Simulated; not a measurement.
```sh
dft run in.yaml --threads 2 --pin off --events-out ev --progress --plain --max-ram 4352MiB
```

```yaml
crystal:
  periodic: [false, false, false]
  atoms:
    - {symbol: C, position_ang: [-0.075957, 1.250411, -0.904582]}
    - {symbol: C, position_ang: [0.088335, 0.097533, 0.025960]}
    - {symbol: C, position_ang: [0.273742, -1.154328, -0.408930]}
    - {symbol: Al, position_ang: [0.131628, -0.262067, 1.977588]}
    - {symbol: H, position_ang: [0.695530, 2.006092, -0.726353]}
    - {symbol: H, position_ang: [-1.033752, 1.752389, -0.735205]}
    - {symbol: H, position_ang: [0.321788, -1.449500, -1.459191]}
    - {symbol: H, position_ang: [0.393704, -1.996020, 0.290776]}
    - {symbol: H, position_ang: [-0.027709, 0.958229, -1.959734]}
basis:
  gaussian: {orbitals: def2-TZVPP}
hamiltonian: {xc: r2scan, dispersion: d4}
```

Work out the structure from the coordinates.

It has 9 atoms: 3 carbon, 5 hydrogen and 1 aluminium (C3H5Al). The point group is Cs. Coordination: 1 C tetrahedral; 2 C trigonal planar.

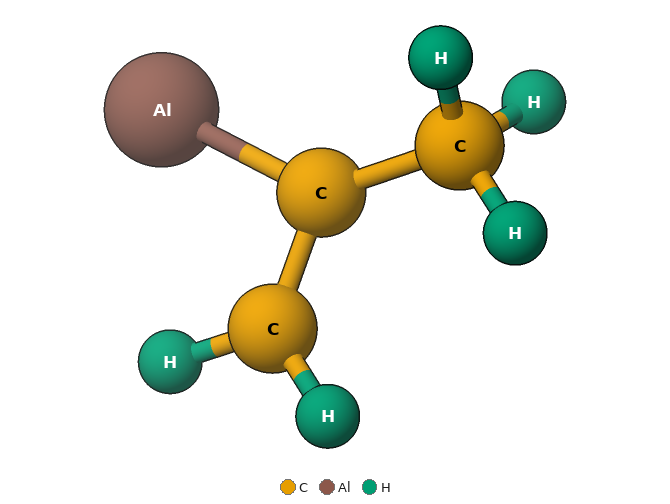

Time and hardware: the r2SCAN-D4/def2-TZVPP run behind this (9 atoms in its input) took 6 s of wall time on 2 threads of Arm Neoverse V1. The host was shared with other jobs. The program was a development build.
